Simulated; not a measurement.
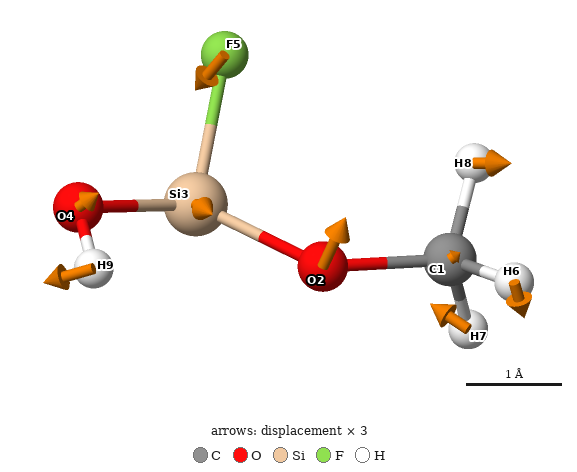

This is a relaxation of CH₄FO₂Si (multiplicity 2). The starting structure is drawn; orange arrows show the displacements, magnified 3 times. The two geometries are superimposed by the best rigid fit.

Style: ball-and-stick. Shown from a free direction.

The start comes from PBE-D4/def2-SVP.

These are results of UKS PBE0-D4/def2-TZVP, not measurements. Settings: force threshold 0.005 eV/Å; at most 150 steps.

> What did the optimiser do to the structure, and how much energy did it gain?

The atom that moves furthest after the best rigid fit is O2 (0.22 Å). Largest moves by element: O 0.22 Å, H 0.20 Å, F 0.20 Å, Si 0.11 Å, C 0.05 Å. Among the contacts that change: Si3–F5 1.644 → 1.596 Å, O2–Si3 1.677 → 1.632 Å, Si3–O4 1.671 → 1.632 Å, C1–H6 1.109 → 1.090 Å. Bond angles that change, for instance: Si3–O4–H9 112.5° → 117.0°, O2–Si3–O4 105.9° → 108.4°, O4–Si3–F5 107.9° → 105.7°. Among other motions, groups turn about Si3–O4 by about 25°, C1–O2 by about 20°. The energy falls by 11.4 kJ/mol in 16 accepted moves (19 points after the start). The largest force component goes from 1.3 to 0.0048 eV/Å. The line search rejected the trial steps at points 8, 15, 16 of the run, counted from 0. The forces were under the threshold at step 17 (counted from 0), but the run went on from there.

Cost: the PBE0-D4/def2-TZVP relaxation behind this (9 atoms in its input) took 59 s of wall time on 4 threads (processor not recorded). The program was a development build.
